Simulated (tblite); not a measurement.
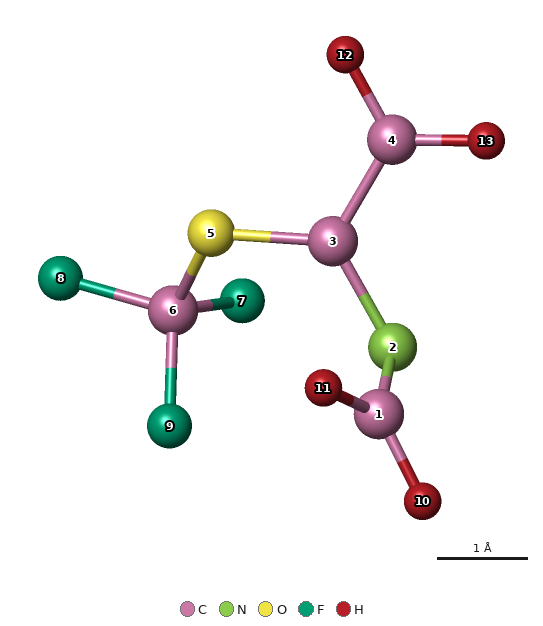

Fig. 1: The structure as given in the input (ball-and-stick view, seen at a tilt; atoms are numbered from 1 in the order of the input). Bond lengths as drawn: C–C 1.34 Å, C–F 1.35 to 1.36 Å, C–H 1.07 to 1.10 Å, C–N 1.31 to 1.36 Å and C–O 1.39 to 1.42 Å.

**Run report: C4H4F3NO, geometry relaxation**

- system: C4H4F3NO, SMILES C=NC(=C)OC(F)(F)F
- method: GFN2-xTB geometry optimisation, gas phase (tblite 0.8.0)

**Input**
```
{"job": {"xc": "GFN2-xTB", "basis": "xTB", "kind": "relax"}, "charge": 0, "multiplicity": 1}
C      1.753700    -0.891600     0.061000
N      0.892100    -0.139800    -0.576500
C      0.140000     0.640900     0.245900
C      0.426000     1.947000     0.385200
O     -0.960500     0.141700     0.923800
C     -1.702500    -0.809800     0.166300
F     -1.988300    -0.366300    -1.077200
F     -2.864400    -1.022300     0.816300
F     -1.042600    -1.995700     0.106100
H      2.401300    -1.561100    -0.505700
H      1.854800    -0.904200     1.159400
H     -0.177300     2.577700     1.030200
H      1.263200     2.384000    -0.117000
```

The first line tells a small driver script what to run in tblite; the rest is the geometry in Å.

Machine: 1 CPU thread, shared host.

Launched with:
```bash
OMP_NUM_THREADS=1 python <driver script> task.json out
```

**The program's output**
```
step      E/eV     max force
  0    -863.53731    4.323
  1    -863.80554    3.832
  2    -863.92905    0.790
  3    -863.94294    0.343
  4    -863.95189    0.379
  5    -863.95672    0.245
  6    -863.96280    0.226
  7    -863.96841    0.194
  8    -863.97371    0.204
  9    -863.98053    0.275
 10    -863.98744    0.267
 11    -863.99396    0.235
 12    -863.99913    0.211
 13    -864.00348    0.157
 14    -864.00705    0.145
 15    -864.00911    0.098
 16    -864.01022    0.091
 17    -864.01089    0.072
 18    -864.01137    0.056
 19    -864.01193    0.068
 20    -864.01250    0.065
 21    -864.01299    0.056
 22    -864.01335    0.046
 23    -864.01361    0.042
 24    -864.01383    0.038
 25    -864.01402    0.036
 26    -864.01421    0.042
 27    -864.01442    0.048
 28    -864.01470    0.049
 29    -864.01513    0.068
 30    -864.01586    0.087
 31    -864.01718    0.102
 32    -864.01947    0.150
 33    -864.02235    0.235
 34    -864.02705    0.243
 35    -864.03440    0.254
 36    -864.04146    0.238
 37    -864.04570    0.371
 38    -864.02601    0.839
 39    -864.05430    0.161
 40    -864.05637    0.134
 41    -864.06346    0.218
 42    -864.06807    0.234
 43    -864.07830    0.246
 44    -864.08599    0.324
 45    -864.08756    0.439
 46    -864.09692    0.232
 47    -864.10236    0.175
 48    -864.10933    0.138
 49    -864.11110    0.124
 50    -864.11286    0.153
 51    -864.11427    0.099
 52    -864.11528    0.071
 53    -864.11595    0.081
 54    -864.11653    0.073
 55    -864.11730    0.078
 56    -864.11849    0.086
 57    -864.11973    0.076
 58    -864.12058    0.072
 59    -864.12110    0.065
 60    -864.12155    0.064
 61    -864.12205    0.056
 62    -864.12261    0.060
 63    -864.12312    0.065
 64    -864.12365    0.076
 65    -864.12424    0.079
 66    -864.12480    0.085
 67    -864.12526    0.078
 68    -864.12565    0.059
 69    -864.12607    0.065
 70    -864.12658    0.070
 71    -864.12709    0.061
 72    -864.12755    0.060
 73    -864.12799    0.078
 74    -864.12847    0.075
 75    -864.12896    0.069
 76    -864.12948    0.072
 77    -864.12996    0.072
 78    -864.13055    0.071
 79    -864.13129    0.076
 80    -864.13187    0.064
 81    -864.13221    0.042
 82    -864.13243    0.043
 83    -864.13260    0.059
 84    -864.13282    0.041
 85    -864.13319    0.050
 86    -864.13349    0.043
 87    -864.13388    0.057
 88    -864.13429    0.050
 89    -864.13468    0.069
 90    -864.13497    0.081
 91    -864.13334    0.159
 92    -864.13527    0.057
 93    -864.13545    0.064
 94    -864.13555    0.106
 95    -864.13603    0.046
 96    -864.13620    0.059
 97    -864.13638    0.103
 98    -864.13676    0.053
 99    -864.13703    0.052
100    -864.13797    0.056
101    -864.13842    0.044
102    -864.13896    0.048
103    -864.13926    0.125
104    -864.13917    0.111
105    -864.13993    0.054
106    -864.14016    0.046
107    -864.14077    0.077
108    -864.14107    0.043
109    -864.14163    0.055
110    -864.14212    0.074
111    -864.14295    0.104
112    -864.14391    0.101
113    -864.14500    0.113
114    -864.14555    0.141
115    -864.14714    0.088
116    -864.14827    0.109
117    -864.14986    0.123
118    -864.15139    0.139
119    -864.15265    0.168
120    -864.15424    0.233
121    -864.15592    0.178
122    -864.15777    0.179
123    -864.15993    0.106
124    -864.16108    0.211
125    -864.16364    0.110
126    -864.16760    0.136
127    -864.16346    0.617
128    -864.17107    0.219
129    -864.17322    0.094
130    -864.17509    0.131
131    -864.17624    0.223
132    -864.17761    0.130
133    -864.18024    0.065
134    -864.18166    0.164
135    -864.18291    0.101
136    -864.18421    0.105
137    -864.18513    0.074
138    -864.18525    0.181
139    -864.18621    0.048
140    -864.18672    0.044
141    -864.18793    0.071
142    -864.18843    0.080
143    -864.18914    0.043
144    -864.18936    0.063
145    -864.18959    0.035
146    -864.18979    0.041
147    -864.18989    0.021
148    -864.18994    0.049
149    -864.19003    0.024
150    -864.19009    0.020
151    -864.19019    0.017
152    -864.19027    0.020
153    -864.19034    0.018
154    -864.19040    0.014
155    -864.19045    0.021
156    -864.19049    0.022
157    -864.19053    0.020
158    -864.19060    0.036
159    -864.19064    0.016
160    -864.19069    0.018
161    -864.19077    0.035
162    -864.19084    0.022
163    -864.19082    0.105
164    -864.19098    0.022
165    -864.19109    0.021
166    -864.18449    0.508
167    -864.19116    0.013
168    -864.19121    0.014
169    -864.18695    0.432
170    -864.19130    0.011
171    -864.19138    0.012
172    -864.18603    0.477
173    -864.19146    0.011
174    -864.19154    0.011
175    -864.18091    0.583
176    -864.19155    0.025
177    -864.19135    0.058
178    -864.19165    0.011
179    -864.19174    0.013
180    -864.18833    0.395
181    -864.19188    0.016
182    -864.19202    0.019
183    -864.18715    0.336
184    -864.19204    0.030
185    -864.19231    0.050
186    -864.18338    0.615
187    -864.19246    0.051
188    -864.19259    0.056
189    -864.18603    0.576
190    -864.19286    0.054
191    -864.19310    0.060
192    -864.18777    0.553
193    -864.19350    0.058
194    -864.19385    0.067
195    -864.18807    0.586
196    -864.19436    0.070
197    -864.19479    0.082
198    -864.18846    0.624
199    -864.19545    0.088
200    -864.19597    0.102
201    -864.18949    0.651
202    -864.19688    0.108
203    -864.19756    0.123
204    -864.19142    0.668
205    -864.19886    0.128
206    -864.19977    0.143
207    -864.19445    0.673
208    -864.20170    0.142
209    -864.20295    0.155
210    -864.19881    0.670
211    -864.20580    0.143
212    -864.20746    0.153
213    -864.20449    0.659
214    -864.21132    0.126
215    -864.21335    0.138
216    -864.21001    0.640
217    -864.21752    0.104
218    -864.21955    0.103
219    -864.21353    0.660
220    -864.22275    0.066
221    -864.22438    0.078
222    -864.21865    0.582
223    -864.22689    0.055
224    -864.22812    0.064
225    -864.22658    0.392
226    -864.23021    0.061
227    -864.23102    0.062
228    -864.23203    0.188
229    -864.23306    0.059
230    -864.23377    0.059
231    -864.23520    0.059
232    -864.23566    0.064
233    -864.23617    0.092
234    -864.23676    0.072
235    -864.23747    0.063
236    -864.23803    0.046
237    -864.23835    0.038
238    -864.23855    0.033
239    -864.23892    0.057
240    -864.23925    0.065
241    -864.23951    0.046
242    -864.23973    0.037
243    -864.23993    0.033
244    -864.24011    0.039
245    -864.24027    0.036
246    -864.24040    0.034
247    -864.24050    0.025
248    -864.24058    0.025
249    -864.24065    0.022
250    -864.24072    0.021
251    -864.24078    0.017
252    -864.24082    0.016
253    -864.24086    0.018
254    -864.24089    0.016
255    -864.24092    0.018
256    -864.24094    0.015
257    -864.24097    0.014
258    -864.24099    0.011
259    -864.24100    0.007
260    -864.24101    0.005
261    -864.24101    0.004
262    -864.24101    0.004
263    -864.24102    0.005
264    -864.24102    0.003
265    -864.24102    0.003
```

**Trajectory as extended XYZ (Å, eV, eV/Å), 8 of the 12 frames kept, from step=0 to step=265**
```
13
Properties=species:S:1:pos:R:3:forces:R:3 step=0 energy=-863.53731
C     1.7537   -0.8916    0.0610   -1.4350   1.0370  -1.5270
N     0.8921   -0.1398   -0.5765    2.7120  -2.9670   1.5920
C     0.1400    0.6409    0.2459   -0.2250   2.9150   0.2560
C     0.4260    1.9470    0.3852   -0.6600  -0.4850   0.3000
O    -0.9605    0.1417    0.9238   -1.6410  -2.2710  -1.5630
C    -1.7025   -0.8098    0.1663    0.7280   1.3360   1.4570
F    -1.9883   -0.3663   -1.0772    0.3480  -0.6630   1.0860
F    -2.8644   -1.0223    0.8163    0.9690   0.0940  -0.6460
F    -1.0426   -1.9957    0.1061   -0.7200   0.9250  -0.2550
H     2.4013   -1.5611   -0.5057   -0.2630   0.3320   0.0720
H     1.8548   -0.9042    1.1594   -0.1080   0.0350  -0.5120
H    -0.1773    2.5777    1.0302    0.1880  -0.2470  -0.2720
H     1.2632    2.3840   -0.1170    0.1070  -0.0400   0.0130
13
Properties=species:S:1:pos:R:3:forces:R:3 step=48 energy=-864.10933
C     1.6447   -1.0767    0.0071   -0.0630   0.0520   0.0090
N     1.2302    0.0606   -0.3424    0.0600   0.0740   0.0670
C     0.2775    0.7759    0.3244   -0.0090   0.0180  -0.0450
C     0.2381    2.1029    0.3288   -0.0330   0.0570  -0.0560
O    -0.7568    0.0617    1.0092    0.0120  -0.0440   0.0050
C    -1.4791   -0.7689    0.2870   -0.1090   0.0440   0.0110
F    -1.5861   -0.4288   -1.0047    0.0240  -0.0570  -0.0050
F    -2.7187   -0.8257    0.7704   -0.0640  -0.0330   0.0580
F    -1.0283   -2.0416    0.2972   -0.0030   0.0620  -0.0350
H     2.3586   -1.5602   -0.6398    0.0630  -0.0400   0.0150
H     1.3367   -1.5960    0.9160    0.0380  -0.0530  -0.0310
H    -0.5413    2.6502    0.8301    0.0880  -0.1060  -0.0020
H     1.0201    2.6471   -0.1655   -0.0040   0.0250   0.0080
13
Properties=species:S:1:pos:R:3:forces:R:3 step=72 energy=-864.12755
C     1.7018   -1.0799    0.0071    0.0120   0.0080   0.0170
N     1.3299    0.0927   -0.2695    0.0270   0.0070  -0.0110
C     0.3013    0.7598    0.3167    0.0110   0.0090   0.0000
C     0.2236    2.0867    0.2926   -0.0090  -0.0240   0.0240
O    -0.7285    0.0276    1.0039   -0.0250   0.0270   0.0140
C    -1.5237   -0.7528    0.3048    0.0010   0.0040   0.0070
F    -1.6744   -0.3899   -0.9769    0.0040   0.0040   0.0120
F    -2.7412   -0.7762    0.8493    0.0070   0.0390   0.0070
F    -1.1238   -2.0413    0.2718    0.0310  -0.0030  -0.0360
H     2.5310   -1.4736   -0.5623   -0.0190  -0.0360   0.0170
H     1.2734   -1.7156    0.7842    0.0070   0.0180  -0.0330
H    -0.5829    2.6111    0.7708    0.0050  -0.0220  -0.0170
H     1.0091    2.6518   -0.1749   -0.0520  -0.0300  -0.0010
13
Properties=species:S:1:pos:R:3:forces:R:3 step=120 energy=-864.15424
C     1.7975   -1.1101    0.1016    0.0150   0.0040  -0.0230
N     1.4590    0.0713   -0.1874   -0.0510  -0.0080   0.0380
C     0.3637    0.6972    0.3247    0.0120   0.0360  -0.0360
C     0.1651    2.0053    0.2000    0.0130  -0.0210   0.0060
O    -0.6246   -0.0817    1.0304   -0.0210  -0.0270  -0.1150
C    -1.5500   -0.6729    0.3053    0.0200   0.0250   0.0310
F    -1.9604    0.0338   -0.7627    0.0560  -0.0760   0.0880
F    -2.6274   -0.8938    1.0577    0.0380  -0.0950  -0.0670
F    -1.1706   -1.8778   -0.1860   -0.0750   0.2090   0.0690
H     2.6697   -1.5137   -0.3921   -0.0200   0.0300   0.0250
H     1.2807   -1.7505    0.8163   -0.0030  -0.0210  -0.0030
H    -0.7050    2.4843    0.6117    0.0190  -0.0290  -0.0210
H     0.8980    2.6093   -0.3017   -0.0040  -0.0280   0.0070
13
Properties=species:S:1:pos:R:3:forces:R:3 step=144 energy=-864.18936
C     1.8699   -1.1477    0.2371   -0.0010   0.0060  -0.0030
N     1.5679    0.0418   -0.0594   -0.0150  -0.0180  -0.0080
C     0.4031    0.6406    0.3074   -0.0110   0.0130  -0.0220
C     0.1479    1.9146    0.0346    0.0020   0.0190   0.0100
O    -0.5712   -0.1440    1.0282   -0.0320   0.0020  -0.0210
C    -1.5958   -0.5764    0.3306    0.0220  -0.0080  -0.0150
F    -2.3609    0.3966   -0.2003    0.0500  -0.0320   0.0200
F    -2.3912   -1.3056    1.1066   -0.0080  -0.0090   0.0060
F    -1.2496   -1.3602   -0.7130   -0.0170   0.0450   0.0260
H     2.8142   -1.5241   -0.1251    0.0090   0.0010   0.0080
H     1.2507   -1.8188    0.8320    0.0030  -0.0170   0.0030
H    -0.7713    2.3865    0.3283   -0.0170   0.0050  -0.0080
H     0.8819    2.4973   -0.4891    0.0130  -0.0060   0.0050
13
Properties=species:S:1:pos:R:3:forces:R:3 step=192 energy=-864.18777
C     2.0284   -1.1364    0.3612    0.0100  -0.0220  -0.0140
N     1.6669    0.0227    0.0162   -0.0500   0.0340   0.0120
C     0.4258    0.5380    0.2397    0.0150   0.0210  -0.0200
C     0.1199    1.7760   -0.1350    0.0030  -0.0370   0.0250
O    -0.5178   -0.3136    0.9141   -0.2820   0.0300  -0.2260
C    -1.7011   -0.4845    0.3619   -0.0330   0.0210  -0.0870
F    -2.5279    0.5922    0.4344    0.3190  -0.4400  -0.0270
F    -2.3280   -1.4876    0.9830    0.0600   0.2470  -0.2010
F    -1.6489   -0.8025   -0.9594   -0.0480   0.1470   0.5310
H     3.0395   -1.4265    0.1128   -0.0330  -0.0100   0.0290
H     1.4025   -1.8611    0.8827    0.0170   0.0240  -0.0070
H    -0.8417    2.2268    0.0320    0.0270  -0.0330  -0.0120
H     0.8779    2.3569   -0.6258   -0.0070   0.0170  -0.0030
13
Properties=species:S:1:pos:R:3:forces:R:3 step=216 energy=-864.21001
C     2.1178   -1.1137    0.4452    0.0360  -0.0340   0.0380
N     1.7472    0.0475    0.1131   -0.1440   0.0010   0.0020
C     0.4484    0.4705    0.1642    0.0650   0.0100   0.0140
C     0.0925    1.6676   -0.2923   -0.0400  -0.0250   0.0160
O    -0.4751   -0.4508    0.7561   -0.4120   0.1060  -0.2380
C    -1.7481   -0.4222    0.4065    0.0010   0.0770  -0.0440
F    -2.4583    0.6230    0.9138    0.3580  -0.4650  -0.2550
F    -2.3366   -1.5319    0.8579    0.0200   0.2430  -0.0980
F    -1.9565   -0.3847   -0.9357    0.0830   0.0420   0.5840
H     3.1738   -1.3440    0.3570   -0.1530   0.0530   0.0120
H     1.4547   -1.8995    0.8138    0.0820   0.0620  -0.0370
H    -0.9201    2.0371   -0.2779    0.1380  -0.0430   0.0070
H     0.8560    2.3016   -0.7041   -0.0340  -0.0270  -0.0010
13
Properties=species:S:1:pos:R:3:forces:R:3 step=265 energy=-864.24102
C     2.1683   -1.0635    0.5321    0.0010  -0.0010  -0.0020
N     1.7519    0.0563    0.1229   -0.0010  -0.0010   0.0000
C     0.4349    0.3955    0.0402    0.0000   0.0000   0.0010
C     0.0709    1.5969   -0.3952    0.0000   0.0010   0.0010
O    -0.4780   -0.6238    0.4500   -0.0030   0.0000   0.0000
C    -1.7735   -0.4151    0.4093   -0.0010   0.0000   0.0010
F    -2.1960    0.5973    1.1872    0.0010   0.0000  -0.0010
F    -2.4023   -1.5083    0.8346   -0.0010  -0.0010   0.0000
F    -2.2535   -0.1495   -0.8184    0.0010   0.0000   0.0010
H     3.2378   -1.2118    0.5504    0.0000   0.0000   0.0010
H     1.5356   -1.8841    0.8650    0.0010   0.0000   0.0000
H    -0.9468    1.9272   -0.4830    0.0000   0.0000  -0.0020
H     0.8464    2.2833   -0.6773    0.0000   0.0020   0.0000
```

**Key numbers**

```csv
quantity,value
outcome,converged
total energy,−864.2410 eV
wall time,4.4 s
peak memory,0.18 GiB
```

Hardware used: one thread of Intel Xeon at 2.5 GHz. The machine was shared with other jobs.
